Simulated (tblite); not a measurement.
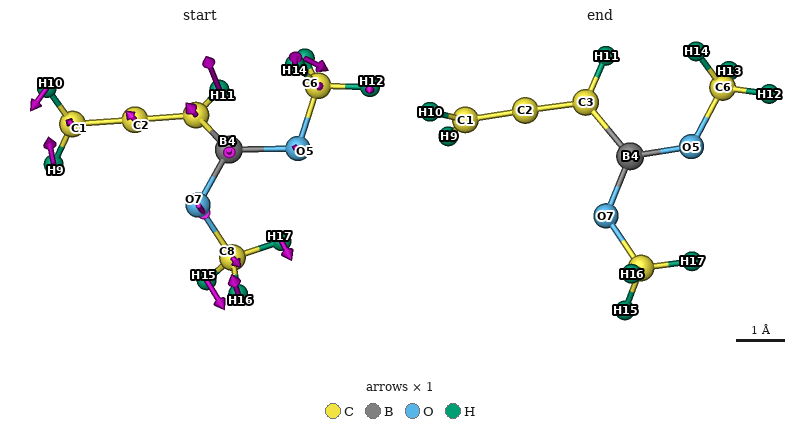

The structure of C$_{5}$H$_{9}$BO$_{2}$ before (left) and after (right) a relaxation, at one scale. The purple arrows give the displacements, at their true length.

A ball-and-stick model, seen at a tilt.

These are results of tblite 0.8.0, GFN2-xTB geometry optimisation, gas phase, not measurements. 

Q: What changed between the two?

A: After 126 geometry steps the energy has fallen by 143.5 kJ/mol. The atom that moves furthest after the best rigid fit is H11 (1.15 Å). By element the largest moves are H 1.15 Å, O 0.91 Å, C 0.45 Å, B 0.37 Å. Among the contacts that change: B4–O7 1.459 → 1.352 Å, B4–O5 1.453 → 1.367 Å, C8–H17 1.131 → 1.091 Å, C1–C2 1.315 → 1.293 Å. Bond angles that change, for instance: B4–O7–C8 105.3° → 122.9°, B4–O5–C6 108.8° → 124.3°, H9–C1–H10 127.8° → 116.5°. Among other motions, groups turn about B4–O7 by about 60°, O7–C8 by about 50°, B4–O5 by about 45°.

Cost: the GFN2-xTB geometry optimisation behind this (17 atoms in its input) took 1.3 s of wall time on one thread of Intel Xeon at 2.5 GHz, with a peak memory of 0.18 GiB. The host was shared with other jobs, which can slow a run.
